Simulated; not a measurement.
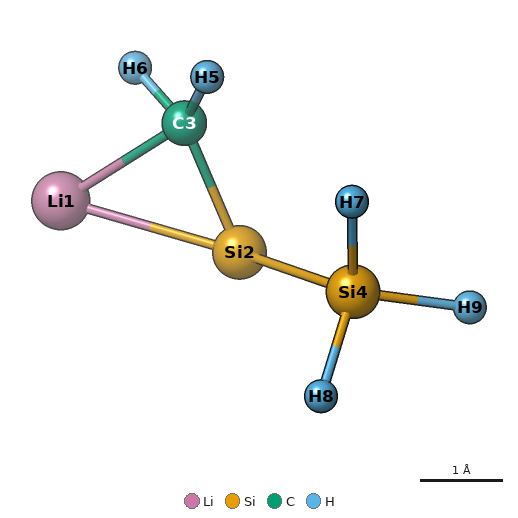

Orthographic view. Depth is shown by fading: the farther an atom, the more it takes the colour of the background. The computed structure is the end point of a PBE-D4/def2-SVP optimisation. No frequency run is at hand to confirm it as a minimum.

Write a Z-matrix (Å, degrees) in the order of the atom numbers, with these reference atoms: 2 to 1; 3 to 2, 1; 4 to 2, 3, 1; 5 to 3, 2, 1; 6 to 3, 5, 2; 7 to 4, 2, 3; 8 to 4, 7, 5; 9 to 4, 8, 7.

```
Li 
Si   1   2.348
C    2   1.803   1    58.6
Si   2   2.373   3    99.9   1  -145.9
H    3   1.107   2   126.4   1   150.8
H    3   1.125   5   108.0   2  -167.3
H    4   1.513   2   112.4   3    -2.0
H    4   1.512   7   107.6   5  -123.9
H    4   1.512   8   105.8   7   114.6
```

The calculation behind this (9 atoms in its input) needed 30 s of wall time on 2 threads of Arm Neoverse V1. The host was shared, so the time is rough. The program was a development build.
